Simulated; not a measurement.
# F2H2OSi: molecular dynamics

Aim: follow the molecule's vibrations and see whether its bonds hold. The start is relaxed first. Runs: 166 steps of 0.5 fs under a Nosé-Hoover thermostat at 2000 K; 166 steps of 0.5 fs at constant energy, with velocities drawn for 500 K; 166 steps of 1 fs at constant energy, with velocities drawn for 1000 K. SMILES of the start: O[SiH](F)F.

Program: an electronic-structure code. Level of theory: RKS BHLYP-D4/STO-3G. These are calculated values, not measurements.

### Step 1. The structure to begin with

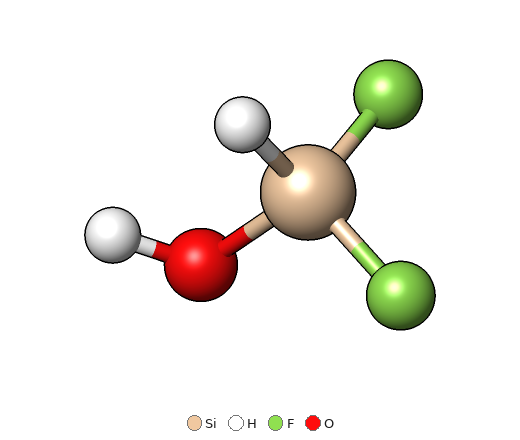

Start, viewed from a chosen angle; silicon light orange, hydrogen white, fluorine green, oxygen red.

Coordinates:

```xyz
6

Si    0.0000    0.0000    0.0000
H     0.0000    0.0000    1.4600
F     1.4994    0.0000   -0.5295
F    -0.7489    1.2974   -0.5295
O    -0.7913   -1.3709   -0.5594
H    -1.2459   -1.8365    0.2129
```

### Step 2. Relaxing the start

input.yaml

```yaml
crystal:
  periodic: [false, false, false]
  atoms:
    - { symbol: Si, position_ang: [0.0, 0.0, 0.0] }
    - { symbol: H, position_ang: [0.0, 0.0, 1.46] }
    - { symbol: F, position_ang: [1.4994, 0.0, -0.5295] }
    - { symbol: F, position_ang: [-0.7489, 1.2974, -0.5295] }
    - { symbol: O, position_ang: [-0.7913, -1.3709, -0.5594] }
    - { symbol: H, position_ang: [-1.2459, -1.8365, 0.2129] }
basis:
  gaussian: { orbitals: STO-3G }
hamiltonian:
  xc: { name: BHLYP }
  dispersion: d4
relax:
  f_tol: 0.02
  max_steps: 40
output:
  orbitals: {}
```

Command:

```
> dft run input.yaml --threads 1 --pin off --max-ram 2048MiB --backend cpu --events-out ev --progress --plain --runs-dir out
```

What it wrote, shortened:

```text
Warning: RAYON_NUM_THREADS=1 ignored (pool sized by the plan → 1); use --threads N
[...]
Functional definition: BHLYP
[...]
369 factors; integrals over basis functions are off by at most 6.8e-6 eV
[...]
mean field -15191.01091817 eV, -558.2593544056 hartree, gradient 1.3e-5 eV, S^2 0.000000; 0 other end points of the search recorded, 0 dependent functions left out
[...]
reference -15191.01100579 eV, -558.2593576256 hartree; 21, 21 occupied and 5, 5 virtual orbitals, 369 factors
relax step   1: F+E_penalty+E_count = -15191.11726491 eV  Δ(F+E_penalty+E_count) = +0.000e0 eV  max|allowed force component| = 1.831e0 eV/Å  Δτ_max = 0.0000 Å  (21 SCF iters, accepted)
[...]
relax step   5: F+E_penalty+E_count = -15191.17464985 eV  Δ(F+E_penalty+E_count) = -3.401e-4 eV  max|allowed force component| = 1.420e-1 eV/Å  Δτ_max = 0.0323 Å  (24 SCF iters, accepted)
[...]
relax step   9: F+E_penalty+E_count = -15191.16665298 eV  Δ(F+E_penalty+E_count) = +1.024e-2 eV  max|allowed force component| = 8.106e-1 eV/Å  Δτ_max = 0.0970 Å  (23 SCF iters, rejected (line search))
[...]
relax step  13: F+E_penalty+E_count = -15191.17764689 eV  Δ(F+E_penalty+E_count) = -2.899e-4 eV  max|allowed force component| = 3.281e-3 eV/Å  Δτ_max = 0.0276 Å  (23 SCF iters, accepted)
[...]
relax step  16: F+E_penalty+E_count = -15191.17671478 eV  Δ(F+E_penalty+E_count) = +9.920e-4 eV  max|allowed force component| = 1.436e-1 eV/Å  Δτ_max = 0.0088 Å  (26 SCF iters, rejected (line search))
[...]
relax step  17: F+E_penalty+E_count = -15191.17772650 eV  Δ(F+E_penalty+E_count) = -1.975e-5 eV  max|allowed force component| = 4.095e-3 eV/Å  Δτ_max = 0.0044 Å  (19 SCF iters, accepted)
369 factors; integrals over basis functions are off by at most 6.8e-6 eV
[...]
mean field -15191.07155865 eV, -558.2615829022 hartree, gradient 9.9e-6 eV, S^2 0.000000; 1 other end points of the search recorded, 0 dependent functions left out
[...]
reference -15191.07164495 eV, -558.2615860738 hartree; 21, 21 occupied and 5, 5 virtual orbitals, 369 factors
Total energy: -15191.17781280 eV, -558.2654876704 hartree
Atom 0 at     0.017339    -0.035953     0.056865 Å, force    -0.000192    -0.000287    -0.000778 eV/Å
Atom 1 at     0.057518     0.026378     1.493812 Å, force    -0.000133    -0.000326    -0.000534 eV/Å
Atom 2 at     1.496510     0.040324    -0.578763 Å, force     0.000258     0.000144     0.000049 eV/Å
Atom 3 at    -0.804090     1.228506    -0.517515 Å, force    -0.000139    -0.000721     0.000460 eV/Å
Atom 4 at    -0.655543    -1.461890    -0.512704 Å, force    -0.002944    -0.000458     0.004095 eV/Å
Atom 5 at    -1.398433    -1.707364     0.112805 Å, force     0.003151     0.001648    -0.003293 eV/Å
Dipole moment:    -0.182545    -0.045917     0.375340 e Å
```

Run time: 21 s. Hardware: 1 thread of Arm Neoverse V1, shared host; peak memory 0.11 GiB.

Relaxation path:

| step | energy from step 1 (eV) | largest force component (eV/Å) |
| --- | --- | --- |
| 1 | 0.0000 | 1.8306 |
| 2 | -0.0460 | 0.6722 |
| 3 | -0.0565 | 0.0497 |
| 4 | -0.0570 | 0.0287 |
| 5 | -0.0574 | 0.1420 |
| 6 | -0.0585 | 0.0440 |
| 7x | 0.0704 | 2.7346 |
| 8 | -0.0596 | 0.0110 |
| 9x | -0.0494 | 0.8106 |
| 10 | -0.0598 | 0.0247 |
| 11 | -0.0601 | 0.0446 |
| 12 | -0.0601 | 0.0382 |
| 13 | -0.0604 | 0.0033 |
| 14x | -0.0602 | 0.1248 |
| 15 | -0.0604 | 0.0246 |
| 16x | -0.0594 | 0.1436 |
| 17 | -0.0605 | 0.0041 |

Step 1 is the start. 4 steps were tried and not accepted (marked x).

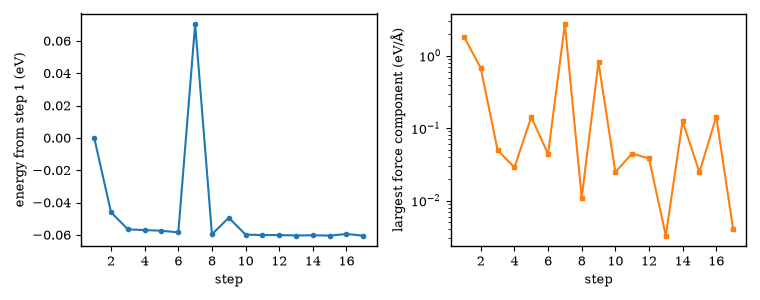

Energy and largest force along the relaxation.

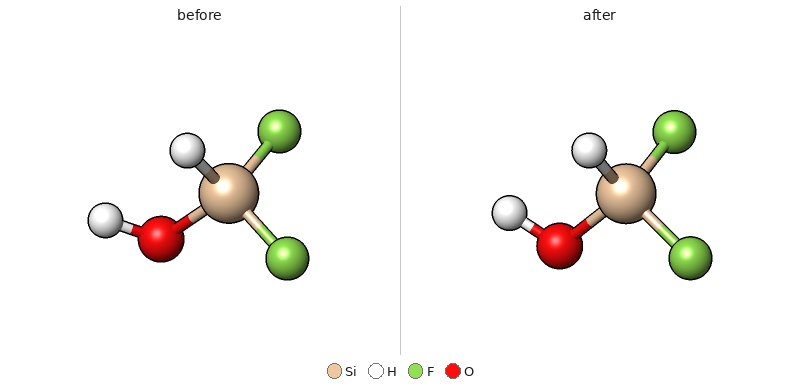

The structure before (left) and after (right), drawn at the same scale.

After: Bond lengths: Si1–H2 1.439 Å, Si1–F3 1.612 Å, Si1–F4 1.614 Å, Si1–O5 1.676 Å, O5–H6 1.002 Å. Angles: H2–Si1–F3 111.5°, H2–Si1–F4 109.6°, H2–Si1–O5 112.8°, F3–Si1–F4 106.8°, F3–Si1–O5 105.9°, F4–Si1–O5 110.0°, Si1–O5–H6 107.1°.

### Step 3. Run 1

166 steps of 0.5 fs under a Nosé-Hoover thermostat at 2000 K, from the relaxed start.

input.yaml

```yaml
crystal:
  periodic: [false, false, false]
  atoms:
    - { symbol: Si, position_ang: [0.017339, -0.035953, 0.056865] }
    - { symbol: H, position_ang: [0.057518, 0.026378, 1.493812] }
    - { symbol: F, position_ang: [1.49651, 0.040324, -0.578763] }
    - { symbol: F, position_ang: [-0.80409, 1.228506, -0.517515] }
    - { symbol: O, position_ang: [-0.655543, -1.46189, -0.512704] }
    - { symbol: H, position_ang: [-1.398433, -1.707364, 0.112805] }
basis:
  gaussian: { orbitals: STO-3G }
hamiltonian:
  xc: { name: BHLYP }
  dispersion: d4
md:
  timestep: 0.5
  n_steps: 166
  ensemble: nvt_nose_hoover
  temperature: 2000.0
  initial_velocities: maxwell_boltzmann
  seed: 352127
  nose_hoover: { tau: 100.0, chain_length: 5 }
```

Command:

```
> dft run input.yaml --threads 1 --pin off --max-ram 2048MiB --backend cpu --events-out ev --progress --plain --runs-dir out
```

What it wrote, shortened:

```text
Warning: RAYON_NUM_THREADS=1 ignored (pool sized by the plan → 1); use --threads N
[...]
[... 1 set-up line as earlier in the session ...]
[...]
369 factors; integrals over basis functions are off by at most 6.8e-6 eV
[...]
mean field -15191.07155488 eV, -558.2615827638 hartree, gradient 1.4e-5 eV, S^2 0.000000; 0 other end points of the search recorded, 0 dependent functions left out
[...]
reference -15191.07164116 eV, -558.2615859343 hartree; 21, 21 occupied and 5, 5 virtual orbitals, 369 factors
md step     0: t =     0.00 fs  T =  2000.0 K  F+E_penalty+E_count = -15191.17772274 eV  E_kin = 1.034080 eV  conserved = -15190.14364274 eV  (21 SCF iters)
[...]
md step    20: t =    10.00 fs  T =   613.4 K  F+E_penalty+E_count = -15190.45427401 eV  E_kin = 0.317129 eV  conserved = -15190.13848468 eV  (26 SCF iters, 3 dispersion substeps)
[...]
md step    40: t =    20.00 fs  T =  1473.9 K  F+E_penalty+E_count = -15190.89655992 eV  E_kin = 0.762075 eV  conserved = -15190.14283585 eV  (26 SCF iters, 3 dispersion substeps)
[...]
md step    60: t =    30.00 fs  T =   516.1 K  F+E_penalty+E_count = -15190.38742372 eV  E_kin = 0.266851 eV  conserved = -15190.14037470 eV  (26 SCF iters, 3 dispersion substeps)
[...]
md step    80: t =    40.00 fs  T =  1012.8 K  F+E_penalty+E_count = -15190.62716403 eV  E_kin = 0.523666 eV  conserved = -15190.13958268 eV  (26 SCF iters, 3 dispersion substeps)
md step    81: t =    40.50 fs  T =   985.9 K  F+E_penalty+E_count = -15190.61228335 eV  E_kin = 0.509739 eV  conserved = -15190.13966400 eV  (26 SCF iters, 3 dispersion substeps)
```

### Step 4. The output, continued: dynamics from the start

The log, continued, shortened:

```text
md step    82: t =    41.00 fs  T =   994.6 K  F+E_penalty+E_count = -15190.61619325 eV  E_kin = 0.514236 eV  conserved = -15190.14011816 eV  (26 SCF iters, 3 dispersion substeps)
[...]
md step   103: t =    51.50 fs  T =  1073.5 K  F+E_penalty+E_count = -15190.63127835 eV  E_kin = 0.555056 eV  conserved = -15190.14097654 eV  (21 SCF iters, 3 dispersion substeps)
[...]
md step   124: t =    62.00 fs  T =  1955.3 K  F+E_penalty+E_count = -15191.05140291 eV  E_kin = 1.010957 eV  conserved = -15190.14304423 eV  (26 SCF iters, 3 dispersion substeps)
[...]
md step   145: t =    72.50 fs  T =  1047.4 K  F+E_penalty+E_count = -15190.51970757 eV  E_kin = 0.541555 eV  conserved = -15190.13916357 eV  (25 SCF iters, 3 dispersion substeps)
[...]
md step   165: t =    82.50 fs  T =  1560.7 K  F+E_penalty+E_count = -15190.73529879 eV  E_kin = 0.806962 eV  conserved = -15190.14126723 eV  (26 SCF iters, 3 dispersion substeps)
[...]
md step   166: t =    83.00 fs  T =  1502.2 K  F+E_penalty+E_count = -15190.70121040 eV  E_kin = 0.776719 eV  conserved = -15190.14068848 eV  (21 SCF iters, 3 dispersion substeps)
Total energy: -15190.70129694 eV, -558.2479760353 hartree
Atom 0 at     0.003498    -0.108101     0.064729 Å, force     0.469798     0.058607    -2.288588 eV/Å
Atom 1 at    -0.013454    -0.022623     1.397241 Å, force     0.197409    -0.155387     3.248525 eV/Å
Atom 2 at     1.411834     0.215013    -0.644879 Å, force     1.168165    -1.272506     0.074669 eV/Å
Atom 3 at    -0.628964     1.210962    -0.513356 Å, force    -2.092451     1.466922    -0.633454 eV/Å
Atom 4 at    -0.791390    -1.519039    -0.356203 Å, force     0.884075    -0.185530    -1.643701 eV/Å
Atom 5 at    -0.490417    -1.702899    -1.325994 Å, force    -0.626995     0.087893     1.242550 eV/Å
Dipole moment:     0.071091    -0.181487    -0.019920 e Å
```

Wall time 2.8 min (1 thread of Arm Neoverse V1, shared host); peak memory 0.082 GiB.

### Step 5. Frames and traces

One step in 12; energies are changes from step 0:

| time (fs) | T (K) | potential energy change (meV/atom) | conserved energy change (meV/atom) |
| --- | --- | --- | --- |
| 0.0 | 2000 | 0.0 | 0.00 |
| 6.0 | 1124 | 76.1 | 0.49 |
| 12.0 | 989 | 87.6 | 0.13 |
| 18.0 | 1190 | 71.3 | 0.47 |
| 24.0 | 1280 | 64.6 | 0.33 |
| 30.0 | 516 | 131.7 | 0.54 |
| 36.0 | 994 | 91.6 | 0.50 |
| 42.0 | 1061 | 88.1 | 0.40 |
| 48.0 | 852 | 108.7 | 0.68 |
| 54.0 | 854 | 111.1 | 0.58 |
| 60.0 | 1339 | 72.9 | 0.71 |
| 66.0 | 1584 | 57.7 | 0.70 |
| 72.0 | 1054 | 108.8 | 0.77 |
| 78.0 | 1077 | 111.1 | 0.74 |
| 83.0 | 1502 | 79.4 | 0.49 |

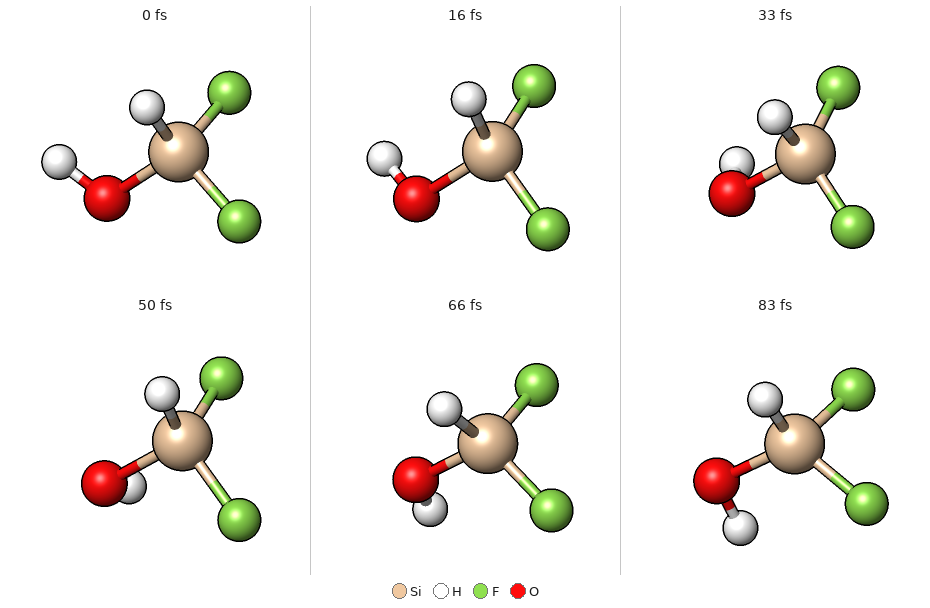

Six frames of the run, seen from a chosen angle. Sticks join atoms within a bonding distance in each frame.

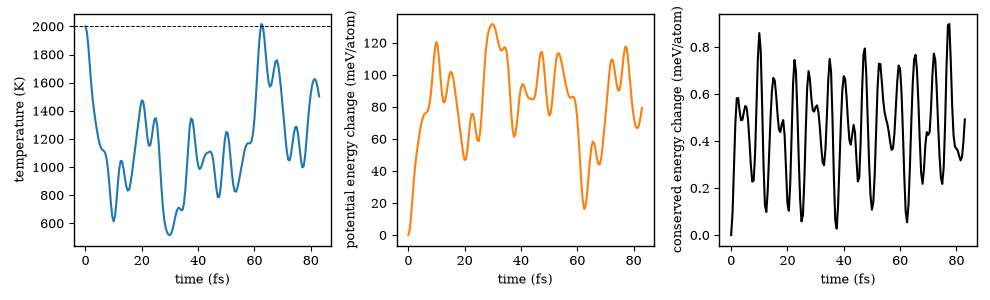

Traces against time; each panel has its own scale. The dashed line is the set temperature.

### Step 6. Positions and forces

Positions (Å) and forces (eV/Å):

```xyz
6
time_fs=10.5 T=651 dE=0.7034
Si    0.021    0.003    0.082    1.648   -0.979   -5.715
H     0.128    0.322    1.384    0.184   -0.075    3.114
F     1.620   -0.026   -0.593   -3.326    0.247    1.248
F    -0.917    1.244   -0.496    0.907   -1.082    0.050
O    -0.668   -1.503   -0.542    2.556    2.161    0.653
H    -1.559   -1.477   -0.142   -1.968   -0.272    0.649
6
time_fs=21.0 T=1403 dE=0.3199
Si    0.075    0.029    0.022   -2.093   -1.021   -2.201
H     0.163    0.090    1.386    0.175    0.276    2.123
F     1.587   -0.078   -0.551   -0.396    0.527   -0.280
F    -0.982    1.208   -0.471    1.369   -0.631    0.102
O    -0.644   -1.434   -0.492    0.425    0.293    0.061
H    -1.649   -1.372   -0.547    0.520    0.557    0.196
6
time_fs=31.0 T=561 dE=0.7675
Si    0.078    0.030   -0.032   -0.011    0.604    5.142
H     0.210   -0.035    1.449   -0.153    0.727   -1.069
F     1.538   -0.101   -0.524    2.764    0.790   -1.616
F    -0.981    1.145   -0.445   -0.011    1.083   -0.673
O    -0.605   -1.353   -0.443   -4.024   -1.563   -2.374
H    -1.496   -0.979   -0.847    1.434   -1.641    0.590
6
time_fs=41.5 T=1025 dE=0.5460
Si    0.072    0.035    0.028    0.762   -0.373    2.271
H     0.225    0.367    1.540   -0.200   -1.120   -2.303
F     1.595   -0.085   -0.568   -1.011    0.592    0.079
F    -0.976    1.132   -0.455   -0.109    1.291   -0.932
O    -0.677   -1.374   -0.469   -0.110   -1.032    0.151
H    -1.357   -1.249   -1.209    0.667    0.642    0.734
6
time_fs=52.0 T=962 dE=0.6065
Si    0.083    0.019    0.098   -0.410   -1.007    0.108
H     0.237    0.197    1.626   -0.278   -0.474   -2.392
F     1.612   -0.034   -0.615   -2.139    0.495    0.850
F    -0.967    1.178   -0.508    1.661   -0.910    0.525
O    -0.750   -1.458   -0.470    1.912    1.699    2.514
H    -1.036   -1.104   -1.340   -0.747    0.197   -1.606
6
time_fs=62.0 T=1955 dE=0.1263
Si    0.073   -0.035    0.101   -1.298   -0.011   -1.442
H     0.203   -0.196    1.507   -0.017    0.494    0.353
F     1.527    0.041   -0.622   -0.356    0.238    0.182
F    -0.880    1.185   -0.537    1.368   -0.959    1.037
O    -0.744   -1.427   -0.421    0.657    0.457    0.841
H    -0.861   -1.240   -1.386   -0.353   -0.220   -0.972
6
time_fs=72.5 T=1047 dE=0.6580
Si    0.028   -0.091    0.068    0.792    1.709   -2.086
H     0.111   -0.173    1.397    0.122   -0.011    3.206
F     1.421    0.135   -0.620    2.020   -0.259   -0.563
F    -0.723    1.155   -0.521   -1.358    1.721   -0.196
O    -0.720   -1.375   -0.383   -2.170   -4.565   -1.819
H    -0.836   -1.762   -1.315    0.594    1.405    1.458
6
time_fs=83.0 T=1502 dE=0.4765
Si    0.004   -0.108    0.065    0.470    0.059   -2.289
H    -0.013   -0.023    1.397    0.197   -0.155    3.248
F     1.412    0.215   -0.645    1.168   -1.272    0.075
F    -0.629    1.211   -0.513   -2.092    1.467   -0.633
O    -0.791   -1.519   -0.356    0.884   -0.185   -1.644
H    -0.490   -1.703   -1.326   -0.627    0.088    1.243
```

On run 1: Against a set 2000 K the second half averages 1278 K with a spread of 314 K; 82 meV/atom has gone into potential energy, and a thermostat that acts over some 100 fs has not made it up in 83 fs. The conserved energy strays from its start by at most 0.90 meV/atom, 0.9 % of the mean kinetic energy, so a step of 0.5 fs is short enough over this time. The bonds all hold.

### Step 7. Run 2

166 steps of 0.5 fs at constant energy, with velocities drawn for 500 K, starting from the last frame of an earlier run, with new velocities.

input.yaml

```yaml
crystal:
  periodic: [false, false, false]
  atoms:
    - { symbol: Si, position_ang: [0.003498, -0.108101, 0.064729] }
    - { symbol: H, position_ang: [-0.013454, -0.022623, 1.397241] }
    - { symbol: F, position_ang: [1.411834, 0.215013, -0.644879] }
    - { symbol: F, position_ang: [-0.628964, 1.210962, -0.513356] }
    - { symbol: O, position_ang: [-0.79139, -1.519039, -0.356203] }
    - { symbol: H, position_ang: [-0.490417, -1.702899, -1.325994] }
basis:
  gaussian: { orbitals: STO-3G }
hamiltonian:
  xc: { name: BHLYP }
  dispersion: d4
md:
  timestep: 0.5
  n_steps: 166
  ensemble: nve
  temperature: 500.0
  initial_velocities: maxwell_boltzmann
  seed: 174546
```

Command:

```
> dft run input.yaml --threads 1 --pin off --max-ram 2048MiB --backend cpu --events-out ev --progress --plain --runs-dir out
```

What it wrote, shortened:

```text
Warning: RAYON_NUM_THREADS=1 ignored (pool sized by the plan → 1); use --threads N
[...]
[... 1 set-up line as earlier in the session ...]
[...]
375 factors; integrals over basis functions are off by at most 7.0e-6 eV
[...]
mean field -15190.59534567 eV, -558.2440823979 hartree, gradient 1.5e-5 eV, S^2 0.000000; 0 other end points of the search recorded, 0 dependent functions left out
[...]
reference -15190.59543260 eV, -558.2440855927 hartree; 21, 21 occupied and 5, 5 virtual orbitals, 375 factors
md step     0: t =     0.00 fs  T =   500.0 K  F+E_penalty+E_count = -15190.70122516 eV  E_kin = 0.258520 eV  conserved = -15190.44270516 eV  (21 SCF iters)
[...]
md step    20: t =    10.00 fs  T =   804.3 K  F+E_penalty+E_count = -15190.86165044 eV  E_kin = 0.415872 eV  conserved = -15190.44577858 eV  (25 SCF iters, 3 dispersion substeps)
[...]
md step    40: t =    20.00 fs  T =   971.9 K  F+E_penalty+E_count = -15190.94551404 eV  E_kin = 0.502517 eV  conserved = -15190.44299659 eV  (26 SCF iters, 3 dispersion substeps)
[...]
md step    60: t =    30.00 fs  T =   751.0 K  F+E_penalty+E_count = -15190.83207134 eV  E_kin = 0.388303 eV  conserved = -15190.44376803 eV  (26 SCF iters, 3 dispersion substeps)
[...]
md step    80: t =    40.00 fs  T =  1080.6 K  F+E_penalty+E_count = -15191.00367467 eV  E_kin = 0.558724 eV  conserved = -15190.44495107 eV  (26 SCF iters, 3 dispersion substeps)
md step    81: t =    40.50 fs  T =  1028.2 K  F+E_penalty+E_count = -15190.97593701 eV  E_kin = 0.531597 eV  conserved = -15190.44433964 eV  (26 SCF iters, 3 dispersion substeps)
```

### Step 8. The output, continued: dynamics from the last frame of an earlier run

The log, continued, shortened:

```text
md step    82: t =    41.00 fs  T =   963.7 K  F+E_penalty+E_count = -15190.94212292 eV  E_kin = 0.498258 eV  conserved = -15190.44386526 eV  (26 SCF iters, 3 dispersion substeps)
[...]
md step   103: t =    51.50 fs  T =   643.1 K  F+E_penalty+E_count = -15190.77814159 eV  E_kin = 0.332531 eV  conserved = -15190.44561106 eV  (21 SCF iters, 3 dispersion substeps)
[...]
md step   124: t =    62.00 fs  T =   624.9 K  F+E_penalty+E_count = -15190.76551908 eV  E_kin = 0.323105 eV  conserved = -15190.44241407 eV  (26 SCF iters, 3 dispersion substeps)
[...]
md step   145: t =    72.50 fs  T =   537.1 K  F+E_penalty+E_count = -15190.72256439 eV  E_kin = 0.277710 eV  conserved = -15190.44485411 eV  (26 SCF iters, 3 dispersion substeps)
[...]
md step   165: t =    82.50 fs  T =   978.3 K  F+E_penalty+E_count = -15190.94924870 eV  E_kin = 0.505813 eV  conserved = -15190.44343617 eV  (26 SCF iters, 3 dispersion substeps)
[...]
md step   166: t =    83.00 fs  T =  1060.0 K  F+E_penalty+E_count = -15190.99220593 eV  E_kin = 0.548073 eV  conserved = -15190.44413244 eV  (21 SCF iters, 3 dispersion substeps)
Total energy: -15190.99229325 eV, -558.2586699526 hartree
Atom 0 at     0.054469    -0.012680     0.081448 Å, force     0.433268     0.697413     1.477069 eV/Å
Atom 1 at     0.263094     0.059509     1.564769 Å, force    -0.485888     0.108576    -1.382122 eV/Å
Atom 2 at     1.500080    -0.006258    -0.597865 Å, force     0.558271     0.257761    -0.289299 eV/Å
Atom 3 at    -0.872410     1.160969    -0.542407 Å, force     0.247430     0.218837     0.368702 eV/Å
Atom 4 at    -0.640223    -1.401107    -0.472411 Å, force    -2.556804    -0.715783    -0.052760 eV/Å
Atom 5 at    -1.661289    -1.202804    -0.453450 Å, force     1.803723    -0.566803    -0.121589 eV/Å
Dipole moment:    -0.220322     0.108639     0.250865 e Å
```

It took 2.9 min on 1 thread of Arm Neoverse V1, shared host; peak memory 0.082 GiB.

(Part 1 of 2 ends here.)
